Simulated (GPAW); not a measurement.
# Carbon nanotube (3, 3); one C replaced by Si: one junction, three ways to compute it

The conductance of a carbon nanotube (3, 3); one C replaced by Si at zero bias, for electrons of each energy, on one geometry (GPAW), by PBE and SZP basis; PBE and SZ basis; RPBE and SZP basis. SZ, SZP and DZP are atomic-orbital bases of growing size. The atoms stand where they were built, without relaxation. Both spins are treated alike.

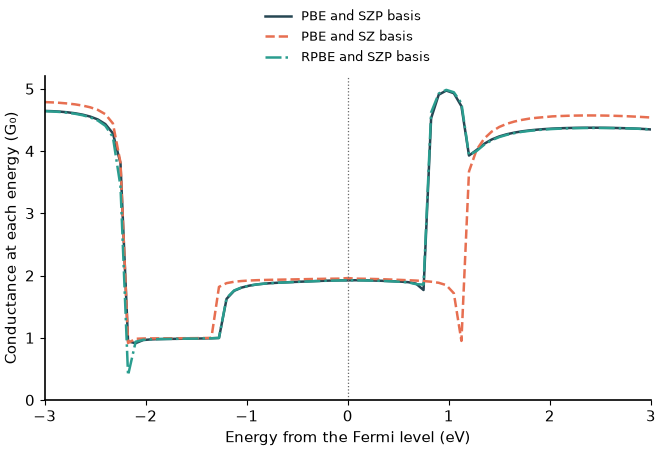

| run | conductance at the Fermi level (G₀ = 2e²/h) |
| --- | --- |
| PBE and SZP basis | 1.92 |
| PBE and SZ basis | 1.96 |
| RPBE and SZP basis | 1.92 |

At the Fermi level the conductances lie within 2 % of each other. The largest difference from the first one anywhere in the window is 3.8 G₀. Peaks and dips narrower than the step between energies can be missed or misdrawn.

Wall times in the study that this comes from, which may hold more runs than are used here (GPAW, transmission, SiC143, 144 atoms, k-mesh 1×1×3, transverse mesh 1×1), all on 1 thread of Intel Xeon 6975P-C (Granite Rapids), shared host:

| level | basis | wall time |
| --- | --- | --- |
| PBE, LCAO | szp(dzp) | 12 min |
| PBE, LCAO | sz(dzp) | 2.7 min |
| RPBE, LCAO | szp(dzp) | 12 min |
